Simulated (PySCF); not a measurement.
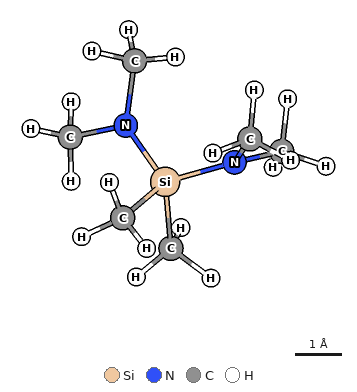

C₆H₁₈N₂Si, before the relaxation. The picture is a ball-and-stick view, seen at a tilt.

The start comes from GFN2-xTB. Its atoms were then displaced at random by about 0.03 Å.

The calculation used PBE0-D3(BJ)/def2-SVP geometry optimisation, gas phase (PySCF).

```xyz
27

Si   -0.4317   -0.0742   -0.3548
N    -0.4355    0.1771    1.3538
C    -1.6533    0.4755    2.1205
C     0.7176   -0.4265    2.1358
H    -2.0534   -0.4502    2.5235
H    -2.3409    1.0017    1.5222
H    -1.2990    1.1279    2.9856
H     1.5389   -0.5850    1.5109
H     0.8915    0.2358    3.0374
H     0.2868   -1.4032    2.5935
N     1.0575    0.0272   -1.0413
C     1.8923   -1.1350   -1.3086
C     1.7946    1.2682   -1.0995
H     2.3195   -1.0379   -2.2806
H     1.2274   -2.0497   -1.3413
H     2.6548   -1.2386   -0.5476
H     1.2466    2.1331   -0.9169
H     2.6162    1.2365   -0.2663
H     2.3823    1.3230   -2.0270
C    -1.5537    1.5094   -1.0190
H    -1.2725    1.6927   -2.0968
H    -1.2654    2.3291   -0.4887
H    -2.5246    1.3327   -1.0618
C    -1.3595   -1.6100   -0.9290
H    -2.3498   -1.6278   -0.6362
H    -0.9466   -2.4440   -0.4165
H    -1.2929   -1.8333   -1.9311
```

### What does the optimiser find from here?

After 21 geometry steps the energy has fallen by 182.5 kJ/mol. The largest move after the best rigid fit is that of H17, 1.29 Å. Largest moves by element: H 1.29 Å, C 0.61 Å, N 0.24 Å, Si 0.07 Å. Some distances before and after: Si1–C20 2.051 → 1.880 Å, C20–H23 0.988 → 1.101 Å, Si1–N11 1.643 → 1.744 Å, C20–H22 1.018 → 1.101 Å. Bond angles that change, for instance: H8–C4–H9 116.4° → 107.3°, H22–C20–H23 116.4° → 108.1°, N2–C4–H10 104.8° → 112.8°. Among other motions, groups turn about Si1–N2 by about 25°.

History of the run:

```json
{"step": "0", "E − E(0), kJ/mol": "0.00"}
{"step": "1", "E − E(0), kJ/mol": "-165.82"}
{"step": "2", "E − E(0), kJ/mol": "-174.02"}
{"step": "3", "E − E(0), kJ/mol": "-176.28"}
{"step": "4", "E − E(0), kJ/mol": "-176.96"}
{"step": "5", "E − E(0), kJ/mol": "-177.33"}
{"step": "6", "E − E(0), kJ/mol": "-178.15"}
{"step": "7", "E − E(0), kJ/mol": "-179.58"}
{"step": "8", "E − E(0), kJ/mol": "-180.32"}
{"step": "9", "E − E(0), kJ/mol": "-180.82"}
{"step": "10", "E − E(0), kJ/mol": "-181.07"}
{"step": "11", "E − E(0), kJ/mol": "-181.50"}
{"step": "12", "E − E(0), kJ/mol": "-181.76"}
{"step": "13", "E − E(0), kJ/mol": "-182.06"}
{"step": "14", "E − E(0), kJ/mol": "-182.18"}
{"step": "15", "E − E(0), kJ/mol": "-182.26"}
{"step": "16", "E − E(0), kJ/mol": "-182.32"}
{"step": "17", "E − E(0), kJ/mol": "-182.36"}
{"step": "18", "E − E(0), kJ/mol": "-182.41"}
{"step": "19", "E − E(0), kJ/mol": "-182.43"}
{"step": "20", "E − E(0), kJ/mol": "-182.47"}
{"step": "21", "E − E(0), kJ/mol": "-182.49"}
```

Final geometry:

```xyz
27

Si   -0.4864   -0.1240   -0.3480
N    -0.4945    0.1984    1.3659
C    -1.5008    0.9522    2.0604
C     0.3732   -0.5547    2.2331
H    -2.1886    0.3099    2.6493
H    -2.1138    1.5347    1.3588
H    -1.0466    1.6689    2.7730
H     1.1473   -1.0670    1.6416
H     0.8933    0.1048    2.9553
H    -0.1700   -1.3199    2.8256
N     1.1816   -0.0345   -0.8498
C     1.7915   -0.8775   -1.8401
C     1.9550    1.1345   -0.5221
H     1.9262   -0.3679   -2.8173
H     1.1882   -1.7784   -2.0186
H     2.7959   -1.2147   -1.5160
H     1.4600    1.7017    0.2809
H     2.9647    0.8608   -0.1583
H     2.0960    1.8150   -1.3876
C    -1.5753    1.1606   -1.1840
H    -1.4976    1.0319   -2.2756
H    -1.2531    2.1865   -0.9463
H    -2.6388    1.0643   -0.9151
C    -1.1262   -1.8382   -0.7777
H    -2.1499   -1.9414   -0.3834
H    -0.5126   -2.6303   -0.3206
H    -1.1714   -2.0211   -1.8629
```

After the run, drawn alike:

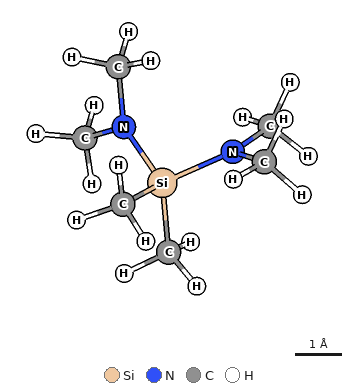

Cost: the PBE0-D3(BJ)/def2-SVP geometry optimisation behind this (27 atoms in its input) took 9.9 min of wall time on one thread of Intel Xeon Platinum 8488C, with a peak memory of 1.1 GiB. The host was shared with other jobs, which can slow a run.
